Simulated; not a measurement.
# Mg4Se: the cost of one run

Computed with an electronic-structure code (DFT PBE, scalar-relativistic, plane waves, PAW, unless a step names another level, unless a step's input says otherwise).

1 further run of the same task is left out (set aside as unsound or not needed).

### 1 The structure to begin with

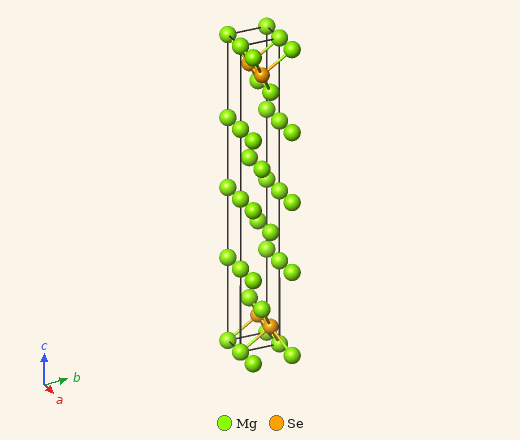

The starting structure, seen slightly off an axis (magnesium green, selenium orange). 2×1×1 cells are drawn. Atoms on the faces are drawn again on the opposite ones.

Structure file:

```xyz
10
Lattice="3.6362 0.0000 0.0000 -1.8181 3.1490 0.0000 0.0000 0.0000 21.2203" Properties=species:S:1:pos:R:3 pbc="T T T"
Mg    0.0000    0.0000    0.0000
Mg    1.8181    1.0497    3.3102
Mg    0.0000    2.0994   17.9101
Mg    1.8181    1.0497   13.0310
Mg    0.0000    0.0000   10.6101
Mg    0.0000    2.0994    8.1892
Mg    0.0000    0.0000    5.7605
Mg    0.0000    0.0000   15.4597
Se    1.8181    1.0497   19.5613
Se    0.0000    2.0994    1.6589
```

It came out lowest among 30 distinct ends of the trial cells. At a tolerance of 0.05 Å it has space group P-3m1 (No. 164).

### 2 A stricter relaxation, on the response runs' mesh and smearing

Input file input.yaml:

```yaml
crystal:
  lattice:
    - [3.6361902052, 0.0, 0.0]
    - [-1.8180951026, 3.1490330907, 0.0]
    - [0.0, 0.0, 21.2202784469]
  atoms:
    - { symbol: Mg, position: [0.0, 0.0, 0.0] }
    - { symbol: Mg, position: [0.6666666667, 0.3333333333, 0.1559914064] }
    - { symbol: Mg, position: [0.3333333333, 0.6666666667, 0.8440085936] }
    - { symbol: Mg, position: [0.6666666667, 0.3333333333, 0.6140845419] }
    - { symbol: Mg, position: [0.0, 0.0, 0.5] }
    - { symbol: Mg, position: [0.3333333333, 0.6666666667, 0.3859154581] }
    - { symbol: Mg, position: [0.0, 0.0, 0.2714639603] }
    - { symbol: Mg, position: [0.0, 0.0, 0.7285360397] }
    - { symbol: Se, position: [0.6666666667, 0.3333333333, 0.9218228831] }
    - { symbol: Se, position: [0.3333333333, 0.6666666667, 0.0781771169] }
basis:
  ecutwfc: 420
kpoints:
  mp_grid: { grid: [12, 12, 2] }
hamiltonian:
  xc: pbe
scf:
  occupations: { method: gaussian, width: 0.1 }
output:
  forces: true
  stress: true
  eigenvalues: true
relax:
  adjacent_minimum: "off"
  f_tol: 0.001
  max_steps: 60
  cell: { stress_tol: 0.01 }
```

On the command line:

```console
$ dft run input.yaml --threads 3 --pin off --max-ram 7680MiB --backend cpu --events-out ev --progress --plain --runs-dir out
```

Q: Estimate wall time and peak memory on 3 threads of Intel Xeon Platinum 8488C (Sapphire Rapids), shared host.

About 37 s, with a peak of 0.9 GiB.
